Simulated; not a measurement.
# CH₃ClF₂Si···SiH₄···H₂O: what the fields show

```json
{"atom": "Si", "x (Å)": "-0.3738", "y (Å)": "-0.2499", "z (Å)": "-1.2618"}
{"atom": "Si", "x (Å)": "-0.5929", "y (Å)": "-0.2957", "z (Å)": "2.9509"}
{"atom": "F", "x (Å)": "-1.2539", "y (Å)": "-1.1373", "z (Å)": "-0.2923"}
{"atom": "F", "x (Å)": "1.1371", "y (Å)": "-0.5233", "z (Å)": "-0.8574"}
{"atom": "C", "x (Å)": "-0.6696", "y (Å)": "-0.6825", "z (Å)": "-3.0140"}
{"atom": "H", "x (Å)": "1.8632", "y (Å)": "2.1140", "z (Å)": "0.7961"}
{"atom": "Cl", "x (Å)": "-0.7697", "y (Å)": "1.6967", "z (Å)": "-0.8481"}
{"atom": "H", "x (Å)": "0.4578", "y (Å)": "0.2525", "z (Å)": "2.0557"}
{"atom": "O", "x (Å)": "2.7147", "y (Å)": "1.7131", "z (Å)": "0.6081"}
{"atom": "H", "x (Å)": "-0.2923", "y (Å)": "0.1024", "z (Å)": "4.3496"}
{"atom": "H", "x (Å)": "-0.6097", "y (Å)": "-1.7756", "z (Å)": "2.8469"}
{"atom": "H", "x (Å)": "-1.9138", "y (Å)": "0.2520", "z (Å)": "2.5540"}
{"atom": "H", "x (Å)": "-0.0392", "y (Å)": "-0.0765", "z (Å)": "-3.6674"}
{"atom": "H", "x (Å)": "-0.4394", "y (Å)": "-1.7367", "z (Å)": "-3.1843"}
{"atom": "H", "x (Å)": "-1.7139", "y (Å)": "-0.5058", "z (Å)": "-3.2780"}
{"atom": "H", "x (Å)": "2.4954", "y (Å)": "0.8524", "z (Å)": "0.2419"}
```

The product side of a reaction path; geometry: PBE0-D4/def2-TZVP.

The calculation used an electronic-structure code, RKS PBE0-D4/def2-TZVPP.

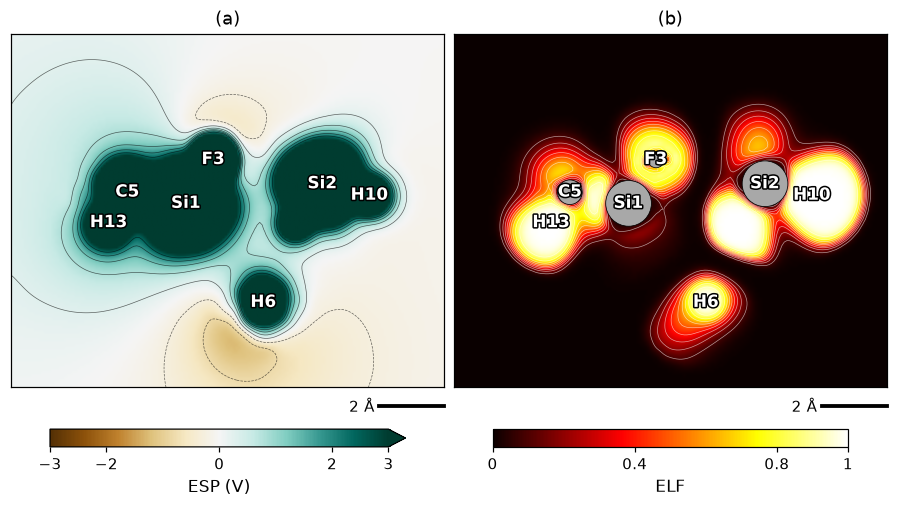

Figure 1. (a) electrostatic potential; (b) ELF on the plane of atoms F3, Si1 and C5. Grey discs cover the atomic cores in the ELF map.

Question: What do the fields say about this system?

Answer: The plane passes through Si, F, C and H nuclei.
Si–F (1.58 Å): the ELF peaks at about 0.85 in the valence shell of F, 0.6 Å from its nucleus, and is about 0.55 at the midpoint.
C–Si (1.83 Å): the ELF peaks at about 0.95 between the atoms: a covalent bond.
C–H (1.09 Å): the ELF climbs to about 1 towards the hydrogen, as it does in any bond to H: an ordinary covalent bond to hydrogen.
Si–H (1.48 Å): the ELF climbs to about 1 towards the hydrogen.
The ELF also peaks beside F3, away from the bonds: lone-pair regions.
Outside the dense part of the complex the potential is most negative (−1.3 V) near O9, which lies off the plane.

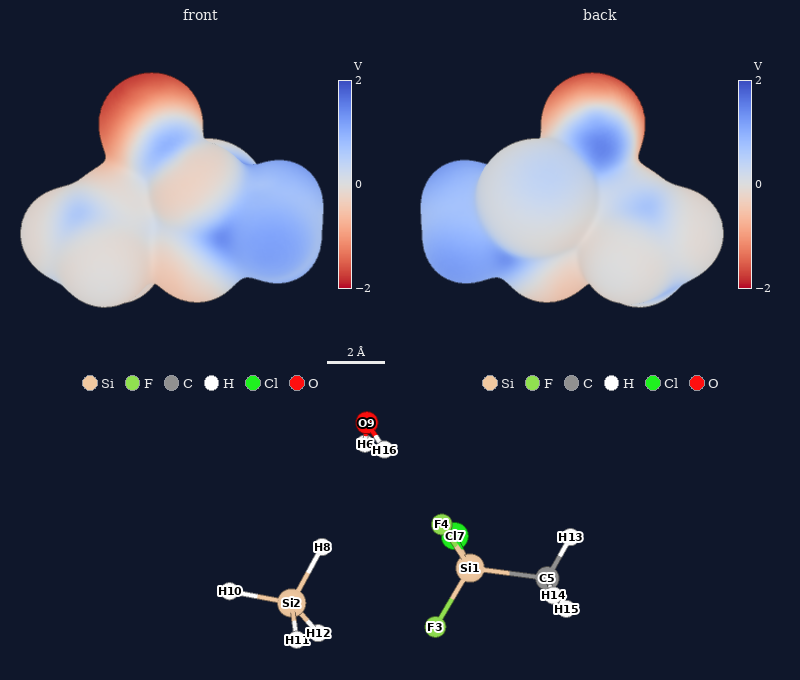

Figure 2. The electrostatic potential painted on the density surface at 0.001 e/bohr³, seen from the front and from behind; red is negative and blue positive. The bare structure is drawn below in the same view.

Question: Where is the surface potential most negative and most positive?

Answer: The most negative region (about −1.7 V) lies over O9, the most positive (about +1.3 V) over Si1 and H6. O9 is a likely acceptor of a hydrogen bond.

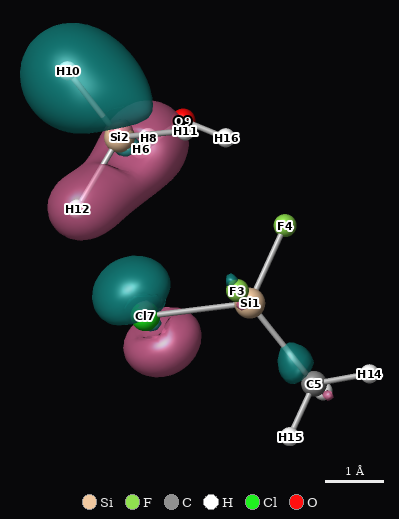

Figure 3. The HOMO−1 at ±0.15 Å⁻³ᐟ² (teal and pink are the two phases), seen at an oblique angle.

Question: What is the character of this orbital?

Answer: Its weight (Hirshfeld) is mainly on Si2 (about 35 %), H10 (about 25 %), Cl7 (about 20 %), H8 (about 10 %) and H12 (about 5 %). Its energy is −9.68 eV.

The PBE0-D4/def2-TZVPP run behind this (16 atoms in its input) took 12 s of wall time on one NVIDIA H100 GPU, with 5 threads of AMD EPYC 7R13. The command was `dft run in.yaml --threads 5 --pin off --events-out ev --progress --plain --max-ram 66560MiB --backend cuda --devices 0, --max-vram 37GiB`. The host and GPU were shared, so the time is rough. The program was a development build.
